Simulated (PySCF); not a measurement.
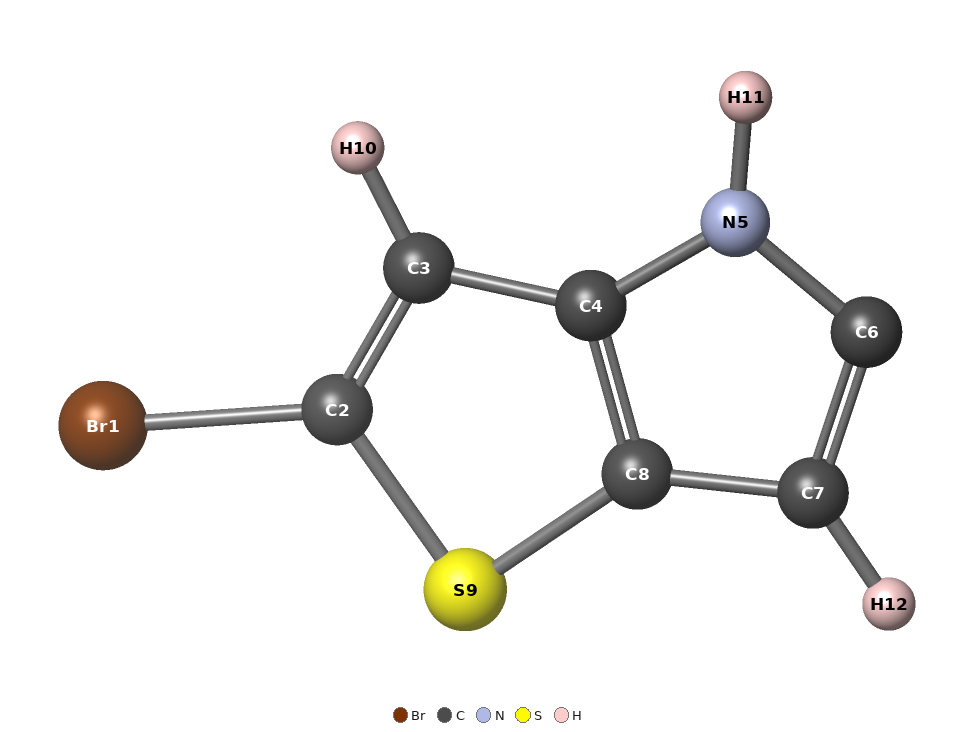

State: neutral, doublet. Computed geometry: GFN2-xTB optimisation. No frequency run is at hand to confirm it as a minimum. Level of theory: UKS B3LYP, def2-TZVP-core on Br, pcH-1 on C H N S, non-relativistic (PySCF 2.14.0).

Give the isotropic hyperfine couplings (Fermi-contact term alone) of C2, C3, C4, N5, C6, C7, C8, S9, H10, H11, H12.

```tsv
atom	isotope	a_iso (MHz)
C2	13C	8.8
C3	13C	3.1
C4	13C	40.8
N5	14N	15.5
C6	13C	484.0
C7	13C	40.8
C8	13C	59.3
S9	33S	1.8
H10	1H	−0.4
H11	1H	15.9
H12	1H	14.8
```

The geometry is semi-empirical. Around Br such bond lengths and angles can be off by a tenth of an ångström or more and by several degrees, and values that hang on the shape move with them.

Cost: the PySCF run behind this (12 atoms in its input) took 4.7 min of wall time on one thread of Arm Neoverse V2, with a peak memory of 1.5 GiB. The host was shared, so the time is rough.
